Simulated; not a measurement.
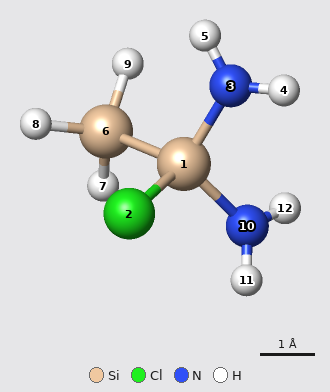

This is the input geometry for a relaxation of Si2N2H7Cl. A ball-and-stick model, seen at a tilt.

The run prepares the start of a later molecular dynamics calculation, from a guessed geometry.

Computed with an electronic-structure code, RKS PBE/def2-SVP.

Input file:
```yaml
crystal:
  periodic: [false, false, false]
  atoms:
    - { symbol: Si, position_ang: [0.0, 0.0, 0.0] }
    - { symbol: Cl, position_ang: [0.0, 0.0, 2.13] }
    - { symbol: "N", position_ang: [1.7163, 0.0, -0.6061] }
    - { symbol: H, position_ang: [2.2145, -0.918, -0.7868] }
    - { symbol: H, position_ang: [2.2175, 0.918, -0.7783] }
    - { symbol: Si, position_ang: [-1.0456, 1.8115, -0.7393] }
    - { symbol: H, position_ang: [-2.4302, 1.478, -1.0607] }
    - { symbol: H, position_ang: [-1.0215, 2.8436, 0.2931] }
    - { symbol: H, position_ang: [-0.3743, 2.3069, -1.9374] }
    - { symbol: "N", position_ang: [-0.8572, -1.4851, -0.6061] }
    - { symbol: H, position_ang: [-1.3922, -2.1014, 0.0704] }
    - { symbol: H, position_ang: [-0.8219, -1.7344, -1.6357] }
basis:
  gaussian: { orbitals: def2-SVP }
hamiltonian:
  xc: pbe
relax:
  f_tol: 0.02
  max_steps: 40
```

Launched with:
```bash
dft run input.yaml --threads 2 --pin off --max-ram 3072MiB --backend cpu --events-out ev --progress --plain --runs-dir out
```

What does the optimiser find from here?

The atom that moves furthest after the best rigid fit is H7 (0.90 Å). Largest moves by element: H 0.90 Å, Cl 0.41 Å, N 0.33 Å, Si 0.15 Å. Some distances before and after: Si1–Si6 2.218 → 2.357 Å, Si1–N3 1.820 → 1.730 Å, Si1–N10 1.819 → 1.736 Å, Si6–H7 1.460 → 1.506 Å. Bond angles that change, for instance: Si6–Si1–N10 109.5° → 119.9°, H4–N3–H5 120.0° → 111.1°, Cl2–Si1–N3 109.5° → 116.8°. Among other motions, groups turn about Si1–Si6 by about 40°. Over 13 geometry steps the energy falls by 17.9 kcal/mol. Largest force component: 2.8 eV/Å at the start, 0.015 eV/Å at the end.

The structure at the end:

```xyz
12

Si    0.0141   -0.1074   -0.0978
Cl   -0.3230   -0.2089    1.9918
N     1.6607   -0.0091   -0.6179
H     2.2729   -0.8113   -0.4381
H     2.1705    0.8726   -0.5224
Si   -1.0701    1.8828   -0.7443
H    -2.4925    1.8641   -0.2496
H    -0.3838    3.0950   -0.1646
H    -1.0984    2.0402   -2.2450
N    -0.5742   -1.6375   -0.6705
H    -1.3977   -2.0435   -0.2205
H    -0.5729   -1.8181   -1.6779
```

After the run, drawn alike:

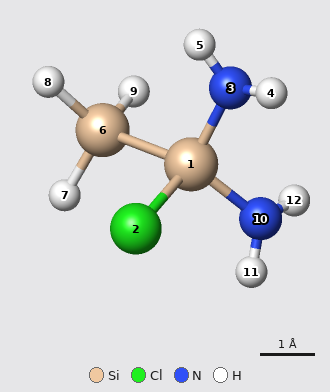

The PBE/def2-SVP relaxation behind this (12 atoms in its input) needed 62 s on 2 threads of Intel Xeon Platinum 8259CL (Skylake/Cascade Lake), with a peak memory of 0.17 GiB. The host was shared, and the program was a development build.
